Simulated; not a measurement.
## Single-point calculation, with input and output: HfAs

System: HfAs (P6₃/mmc, 4 atoms in the cell).
Method: DFT, PBE, all-electron LAPW, scalar-relativistic, no spin polarisation.

It belongs to a series of runs on one base structure; here: NiAs relaxed under pressure, LAPW. Figures and captions count atoms from 1; the log counts them from 0 in places.

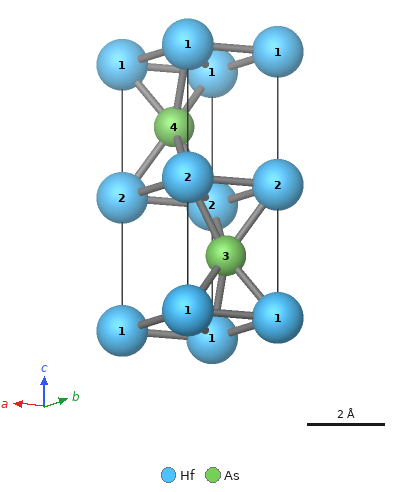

The structure (ball-and-stick view of the cell of the calculation, seen at an oblique angle; atoms are numbered from 1 in the order of the input). An atom can appear more than once, as a periodic image. Near neighbours in the periodic cell (some may lie outside the picture): Hf has 6 As at 2.30 Å and 6 Hf at 2.42 Å; As has 6 As at 2.42 Å and 6 Hf at 2.30 Å.

Input file
```yaml
crystal:
  lattice:
    - [2.4243946246, 0.0, 0.0]
    - [-1.2121973123, 2.0995873337, 0.0]
    - [0.0, 0.0, 7.3018210779]
  atoms:
    - { symbol: Hf, position: [0.0, 0.0, 0.0] }
    - { symbol: Hf, position: [0.0, 0.0, 0.5] }
    - { symbol: As, position: [0.3333333333, 0.6666666667, 0.25] }
    - { symbol: As, position: [0.6666666667, 0.3333333333, 0.75] }
kpoints:
  mp_grid: { grid: [12, 12, 7] }
scf:
  occupations: { method: fermi_dirac, width: 0.05 }
hamiltonian:
  xc: pbe
  pseudopotentials: { kind: all_electron, lapw: { basis_error: 0.0005 } }
output:
  forces: true
  stress: true
  eigenvalues: true
  populations: true
```

Hardware: 1 thread of Arm Neoverse V2, 24 GiB of memory available, shared host.

Launch command:
```bash
dft run input.yaml --threads 1 --pin off --max-ram 3584MiB --backend cpu --events-out ev --progress --plain --runs-dir out
```

What the program printed
```
Hf: projections on atomic orbitals take those of the free atom 1s2 2s2 2p6 3s2 3p6 3d10 4s2 4p6 4d10 4f14 5s2 5p6 5d2 6s2, of charge +0.00 (hamiltonian.pseudopotentials.projection_atoms)
As: projections on atomic orbitals take those of the free atom 1s2 2s2 2p6 3s2 3p6 3d10 4s2 4p3, of charge +0.00 (hamiltonian.pseudopotentials.projection_atoms)
LAPW: plane waves up to 10.822 Å⁻¹, error target 5.0e-4 eV per atom; small_component_spin mean_spin; As in spheres of 1.092 Å, 23 of its electrons in bands, Dirac shells []; Hf in spheres of 1.208 Å, 44 of its electrons in bands, Dirac shells [] (how accurate: hamiltonian.pseudopotentials.lapw.basis_error, Limitations)
Engine: dft, aarch64-unknown-linux-gnu
Pseudopotentials: kind: all_electron
Pseudopotential: Hf, LAPW, valence charge 44, lapw/all_electron/scalar/gaussian/Hf, Koelling and Harmon's equation, gaussian nucleus
Pseudopotential: As, LAPW, valence charge 23, lapw/all_electron/scalar/gaussian/As, Koelling and Harmon's equation, gaussian nucleus
Functional definition: PBE
  parameter kappa = 0.804
  parameter beta = 0.06672455060314922
  exchange = pbe_x(kappa = kappa, mu = beta*pi^2/3)
  correlation = pbe_c(beta = beta)
Crystal: 4 atoms, lattice volume = 37.168 Å³
Basis set: ecut = 446.22950538235267 eV, 787 PW (Γ), exchange–correlation at level 2
Bands: 81, of which v1, the nominal top of the filled ones, is band 67 counted from 1 (66 counted from 0)
Symmetry: 24 space group operations
Space group: P63/mmc (ITA 194), of the structure as read, at distance tolerance 3.3e-5 Å
k-points: 76 of 1008
Non-local potential: Hf, projectors of the file, none
Non-local potential: As, projectors of the file, none
Initial density: superposition of atomic densities (chi_scale 0.1, normalization cell, long waves kept (reshape's long-wave potential 0.00 eV rms))
Initial wavefunctions: plane waves of lowest kinetic energy (no species holds an atomic orbital)
Functional: x = pbe(κ = 0.804, μ = 0.2195149727645171), c = pbe(β = 0.06672455060314922)
iter 1 solved again at ethr=3.86e-3 eV; its pass at ethr=1.00e-1 eV (dr2=5.17e0 eV) is discarded
SCF iter   1: F=—  HF=-943528.206262 eV  |F-HF|=—  |Δ(HF+E_count)|=         —  Δρ=7.43e-2  dr2=5.17e0  ethr=3.86e-3  ⟨swp⟩=2.0  Hψ=38361  notcnv=0
preconditioner: auto → Kerker (q_TF=auto, 3.378 Å⁻¹)  [metal: Δε(μ)=0.026 eV  Ē_g=28.384 eV  σ=0.050 eV  W_gap=0.13  n_scr=24 (ndim 8)  ℏωp=53.8 eV  f_vac=0.000  D(μ)=0.93/eV (n_scr^D=4)]
SCF iter   2: F=—  HF=-943526.971532 eV  |F-HF|=—  |Δ(HF+E_count)|=    1.23e0  Δρ=5.27e-2  dr2=2.80e0  ethr=3.86e-3  ⟨swp⟩=2.0  Hψ=18739  notcnv=0
SCF iter   3: F=—  HF=-943526.342902 eV  |F-HF|=—  |Δ(HF+E_count)|=   6.29e-1  Δρ=3.18e-2  dr2=9.13e-1  ethr=2.09e-3  ⟨swp⟩=2.1  Hψ=17595  notcnv=0  defer=1
SCF iter   4: F=—  HF=-943526.009372 eV  |F-HF|=—  |Δ(HF+E_count)|=   3.34e-1  Δρ=1.56e-2  dr2=2.27e-1  ethr=6.81e-4  ⟨swp⟩=2.0  Hψ=18636  notcnv=0
iter 5 solved again at ethr=1.87e-6 eV; its pass at ethr=1.69e-4 eV (dr2=2.51e-3 eV) is discarded
SCF iter   5: F=—  HF=-943525.961557 eV  |F-HF|=—  |Δ(HF+E_count)|=         —  Δρ=2.95e-3  dr2=2.51e-3  ethr=1.87e-6  ⟨swp⟩=2.1  Hψ=31453  notcnv=0
the basis was enlarged: its passes take 668.8 KiB over the memory plan, 1 of 1 planned eigensolver slots
SCF iter   6: F=—  HF=-943525.948633 eV  |F-HF|=—  |Δ(HF+E_count)|=   1.29e-2  Δρ=8.64e-4  dr2=2.97e-4  ethr=1.87e-6  ⟨swp⟩=3.0  Hψ=18238  notcnv=0
SCF iter   7: F=—  HF=-943525.948585 eV  |F-HF|=—  |Δ(HF+E_count)|=   4.74e-5  Δρ=4.13e-4  dr2=3.03e-5  ethr=2.21e-7  ⟨swp⟩=2.0  Hψ=17871  notcnv=0
SCF iter   8: F=—  HF=-943525.948587 eV  |F-HF|=—  |Δ(HF+E_count)|=   2.08e-6  Δρ=1.00e-4  dr2=2.50e-6  ethr=2.26e-8  ⟨swp⟩=2.0  Hψ=17870  notcnv=0
SCF iter   9: F=—  HF=-943525.948587 eV  |F-HF|=—  |Δ(HF+E_count)|=   5.49e-8  Δρ=2.06e-5  dr2=1.01e-7  ethr=1.87e-9  ⟨swp⟩=2.0  Hψ=17870  notcnv=0
SCF iter  10: F=-943525.948587 eV  HF=-943525.948587 eV  |F-HF|=1.19e-8  |Δ(HF+E_count)|=   7.22e-9  Δρ=7.95e-6  dr2=2.08e-8  ethr=7.57e-11  ⟨swp⟩=2.0  Hψ=17870  notcnv=0
SCF 1 converged in 10 iterations: F = -943525.948587 eV  dr2 = 2.08e-8
```

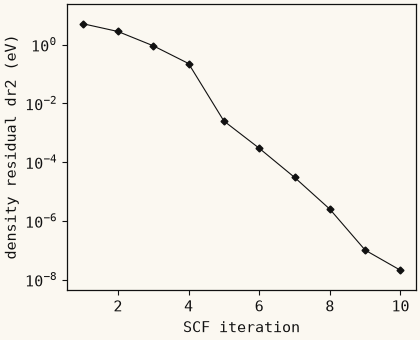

Convergence of the self-consistent field: density residual dr2 against the SCF iteration. The residual falls at every step.

```
SCF converged after 10 iterations
Free energy (F): -943525.948587 eV
Harris-Foulkes:  -943525.948587 eV  (|F-HF|=1.19e-8)
Internal energy: -943525.939299 eV  (E = F + TS)
E sigma→0 (E₀):  -943525.943943 eV
Entropy (-TS):   -0.009289 eV (-2.322 meV/atom)
Fermi energy:    40.540024 eV
--- Per-component energies (eV) ---
  E_band       = -9182.069642
  E_kinetic    = 1038985.586445
  E_xc         = -21444.966745
  E_electrostatic = -1961066.558999  (all electrons and nuclei)
  E_smearing   = -0.009289  (= −TS)
  E_closure    = 0.000000  (closes the sum)
  E_atoms      = -943524.359887  (free atoms, spherical and without spin; not in F)
  Σ components = -943525.948587   (vs F -943525.948587, Δ=0.00e0)
  Basis errors (estimates in eV, not in F): energy 1.3e-4 per atom: plane waves 1.1e-4 (5.5e-5 summed), levels above the bands 3.9e-132, relativity 2.7e-8, radial functions 2.2e-5, core shells 4.1e-11; eigenvalues (radial functions only) 1.5e-6; not estimated: angular momenta, meshes, grids; target (lapw.basis_error) 5.0e-4; muffin-tin radii As 1.092 Å, Hf 1.208 Å
--- Forces (eV/Å), atoms counted from 1 ---
  atom   1  Hf     0.00000000     0.00000000     0.00000000
  atom   2  Hf     0.00000000     0.00000000     0.00000000
  atom   3  As    -0.00000000    -0.00000000    -0.00000000
  atom   4  As     0.00000000     0.00000000     0.00000000
  max |Σ_I F_I| component: 1.02e-30 eV/Å
--- Stress (GPa, compression-positive) ---
      370.628344      -0.000000      -0.000000
        0.000000     370.628344       0.000000
       -0.000000       0.000000     370.713094
  P = ⅓ Tr σ = 370.6566 GPa (3706.566 kbar)
--- Band table (eV; the first three rows and the last of 76) ---
  k-point 0: bands = ["-465.4111", "-465.4111", "-332.1184", "-332.1184", "-332.0986", "-332.0986", "-332.0986", "-332.0986", "-159.9474", "-159.9474", "-159.9474", "-159.9474", "-159.9410", "-159.9410", "-159.9245", "-159.9245", "-159.9245", "-159.9245", "-146.1461", "-146.1461", "-89.5726", "-89.5726", "-89.5726", "-89.5726", "-89.4657", "-89.4657", "-21.5444", "-21.5297", "3.1503", "3.1503", "3.1548", "3.1548", "3.1684", "3.2043", "3.3493", "3.3493", "3.3558", "3.3558", "7.6400", "8.3504", "12.5833", "12.5833", "12.5999", "12.5999", "20.0538", "23.9739", "29.0113", "29.0248", "29.2483", "29.2618", "29.3723", "29.3723", "29.3941", "29.3941", "29.5776", "29.5776", "29.5893", "29.5893", "29.8577", "29.8577", "30.2011", "34.8335", "36.7740", "37.2684", "40.9253", "40.9253", "41.5878", "41.5878", "45.6570", "45.6570", "47.4076", "47.4076", "49.6108", "50.0543", "50.0543", "50.8363", "53.2157", "53.9440", "54.0347", "54.0347", "55.4262"]
  k-point 1: bands = ["-465.4111", "-465.4111", "-332.1184", "-332.1184", "-332.0986", "-332.0986", "-332.0986", "-332.0986", "-159.9474", "-159.9474", "-159.9474", "-159.9474", "-159.9410", "-159.9410", "-159.9245", "-159.9245", "-159.9245", "-159.9245", "-146.1461", "-146.1461", "-89.5726", "-89.5726", "-89.5726", "-89.5726", "-89.4657", "-89.4657", "-21.5437", "-21.5305", "3.1505", "3.1505", "3.1546", "3.1546", "3.1703", "3.2027", "3.3496", "3.3496", "3.3555", "3.3555", "7.6713", "8.3106", "12.5842", "12.5842", "12.5991", "12.5991", "20.2010", "23.6750", "29.0116", "29.0221", "29.2489", "29.2612", "29.3734", "29.3734", "29.3931", "29.3931", "29.5782", "29.5782", "29.5887", "29.5887", "29.8577", "29.8577", "30.5503", "34.6936", "36.7712", "37.1821", "40.9555", "40.9555", "41.5519", "41.5519", "45.7129", "45.7129", "47.2489", "47.2489", "49.6995", "50.2785", "50.2785", "50.8339", "53.2675", "53.7846", "53.7846", "54.0471", "55.6185"]
  k-point 2: bands = ["-465.4111", "-465.4111", "-332.1184", "-332.1184", "-332.0986", "-332.0986", "-332.0986", "-332.0986", "-159.9474", "-159.9474", "-159.9474", "-159.9474", "-159.9410", "-159.9410", "-159.9245", "-159.9245", "-159.9245", "-159.9245", "-146.1461", "-146.1461", "-89.5726", "-89.5726", "-89.5726", "-89.5726", "-89.4657", "-89.4657", "-21.5417", "-21.5325", "3.1511", "3.1511", "3.1539", "3.1539", "3.1756", "3.1980", "3.3505", "3.3505", "3.3546", "3.3546", "7.7607", "8.2020", "12.5865", "12.5865", "12.5968", "12.5968", "20.6260", "22.9550", "29.0126", "29.0184", "29.2508", "29.2593", "29.3764", "29.3764", "29.3900", "29.3900", "29.5797", "29.5797", "29.5870", "29.5870", "29.8577", "29.8577", "31.4076", "34.2421", "36.7693", "37.0018", "41.0414", "41.0414", "41.4534", "41.4534", "45.8782", "45.8782", "46.8909", "46.8909", "49.9430", "50.7735", "50.8356", "50.8356", "53.1596", "53.1596", "53.4306", "54.2197", "56.1767"]
  k-point 75: bands = ["-465.4111", "-465.4111", "-332.1184", "-332.1184", "-332.0986", "-332.0986", "-332.0986", "-332.0986", "-159.9475", "-159.9475", "-159.9475", "-159.9475", "-159.9407", "-159.9407", "-159.9242", "-159.9242", "-159.9242", "-159.9242", "-146.1445", "-146.1445", "-89.5823", "-89.5823", "-89.5822", "-89.5822", "-89.4642", "-89.4642", "-20.4271", "-20.4265", "3.1563", "3.1800", "3.1878", "3.1878", "3.2637", "3.2639", "3.2737", "3.2737", "3.3428", "3.3428", "8.2229", "8.2229", "8.3419", "8.3419", "9.9922", "10.0890", "28.5459", "28.5459", "29.0562", "29.0562", "29.2647", "29.2669", "29.2824", "29.2824", "29.3836", "29.3836", "29.4722", "29.4894", "29.6968", "29.6969", "30.5092", "30.5092", "31.2924", "31.2924", "32.0724", "32.8602", "36.3554", "36.3554", "39.6949", "39.6949", "44.1303", "44.1303", "44.7764", "44.7764", "45.3209", "47.1751", "53.0841", "53.0841", "53.5562", "53.6514", "57.1855", "57.1855", "62.9518"]
--- Löwdin populations: 4 sites ---
  site symbol       q [e]
     0     Hf     72.5143
     1     Hf     72.5143
     2     As     32.3572
     3     As     32.3572
  spilling = 0.001224 (of n_electrons = 210.000000)
```

File populations.tsv
```
# site	symbol	l	j	q
# orbitals = lowdin
# n_electrons = 210.000000
# spilling = 0.001224
# projection_atom_Hf: 1s2 2s2 2p6 3s2 3p6 3d10 4s2 4p6 4d10 4f14 5s2 5p6 5d2 6s2
# projection_atom_As: 1s2 2s2 2p6 3s2 3p6 3d10 4s2 4p3
0	Hf	0_1S	-	1.999998
0	Hf	0_2S	-	1.999927
0	Hf	0_3S	-	1.999071
0	Hf	0_4S	-	1.990546
0	Hf	0_5S	-	1.863787
0	Hf	0_6S	-	0.465640
0	Hf	1_2P	-	6.000000
0	Hf	1_3P	-	5.999987
0	Hf	1_4P	-	5.999213
0	Hf	1_5P	-	5.885163
0	Hf	2_3D	-	10.000000
0	Hf	2_4D	-	9.999603
0	Hf	2_5D	-	4.343896
0	Hf	3_4F	-	13.967489
1	Hf	0_1S	-	1.999998
1	Hf	0_2S	-	1.999927
1	Hf	0_3S	-	1.999071
1	Hf	0_4S	-	1.990546
1	Hf	0_5S	-	1.863787
1	Hf	0_6S	-	0.465640
1	Hf	1_2P	-	6.000000
1	Hf	1_3P	-	5.999987
1	Hf	1_4P	-	5.999213
1	Hf	1_5P	-	5.885163
1	Hf	2_3D	-	10.000000
1	Hf	2_4D	-	9.999603
1	Hf	2_5D	-	4.343896
1	Hf	3_4F	-	13.967489
2	As	0_1S	-	1.999967
2	As	0_2S	-	1.998389
2	As	0_3S	-	1.966854
2	As	0_4S	-	1.255432
2	As	1_2P	-	5.999963
2	As	1_3P	-	5.989525
2	As	1_4P	-	3.155654
2	As	2_3D	-	9.991378
3	As	0_1S	-	1.999967
3	As	0_2S	-	1.998389
3	As	0_3S	-	1.966854
3	As	0_4S	-	1.255432
3	As	1_2P	-	5.999963
3	As	1_3P	-	5.989525
3	As	1_4P	-	3.155654
3	As	2_3D	-	9.991378
```

Key numbers

- outcome: converged
- space group (tolerance 0.01 Å): P6₃/mmc (194)
- electrons in bands (core shells apart): 134
- free energy: −943525.9486 eV
- Fermi energy: 40.540 eV
- pressure: 370.66 GPa
- largest force (length of the vector): under 0.001 eV/Å
- wall time: 2.5 min
- peak memory: 1.2 GiB

Spin–orbit coupling is left out, which matters for Hf. The cell is under a pressure of 371 GPa at this level, so it is not at its equilibrium volume.
